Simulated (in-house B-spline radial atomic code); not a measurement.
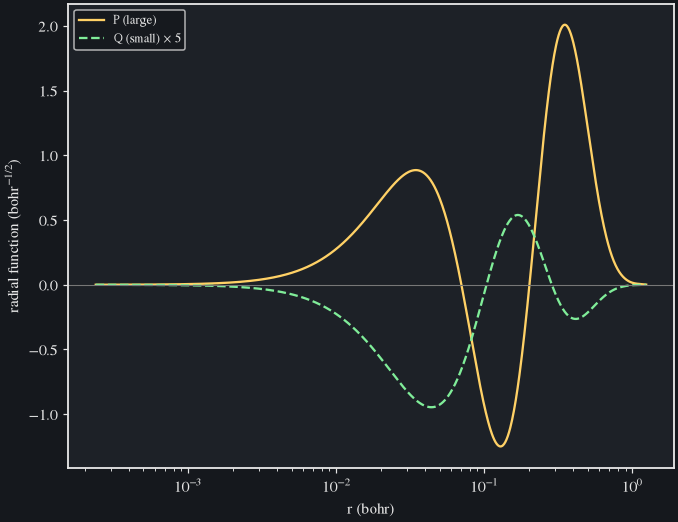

The Po⁴⁷⁺ ion; electrons: [Ar] 3d10 4s2 4p5 4d2 (4p1/2: 2, 4p3/2: 3, 4d3/2: 0.8, 4d5/2: 1.2). Theory: Dirac-Hartree-Fock, average of configuration, Fermi nucleus, basis-set limit (computed with an in-house B-spline radial code).

The plot shows the large and small radial components of one occupied spinor.

**Which spinor (n, l, j) is it?**

It is 4p3/2. The spinor has κ = −2: the large component has l = 1 and 2 radial nodes (r = 0.0701 and 0.202 bohr), the small one has l = 2. The small component carries 0.32 % of the norm; ⟨r⟩ = 0.355 bohr and the eigenvalue is −2680 eV. The nodes of P give n − l − 1 and its extent picks the shell; Q has as many nodes as P for κ < 0 and one more for κ > 0.

Time and hardware: the calculation behind this took 0.56 s of wall time on one thread (processor not recorded).
